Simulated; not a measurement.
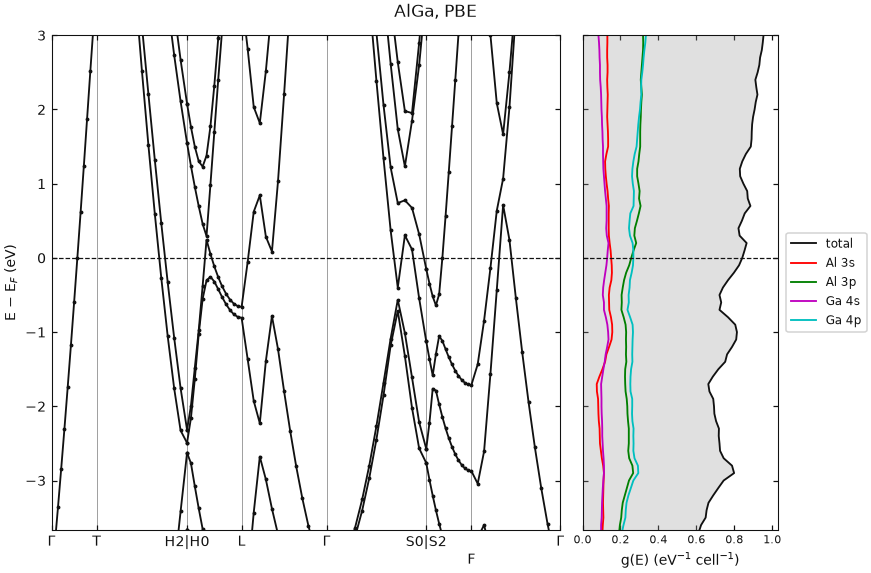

Band structure and density of states of AlGa, space group R-3m, 2 atoms in the cell. Method: DFT PBE, scalar-relativistic, plane waves, PAW, no spin polarisation, 24×24×24 k mesh, 420 eV cutoff, Gaussian smearing of 0.1 eV. Energies are counted from the Fermi level. The partial curves are projected on Löwdin-orthogonalised atomic shells.

A metal: 3 bands cross the Fermi level along this path. Bands cross the Fermi level on every line of the path. The density of states at the Fermi level is about 0.84 per eV and cell (mean within 0.25 eV), or 0.42 per atom. By projected weight, the states within 0.3 eV of the Fermi level are Ga 4p (35 %), Al 3p (30 %), Al 3s (20 %) and Ga 4s (15 %).

The structure is an invented one, so it need not be a known or stable phase.

The PBE single point behind this (2 atoms in its input) took 68 s of wall time on one thread of Intel Xeon Platinum 8375C (Ice Lake), with a peak memory of 1 GiB. The host was shared, and the program was a development build.
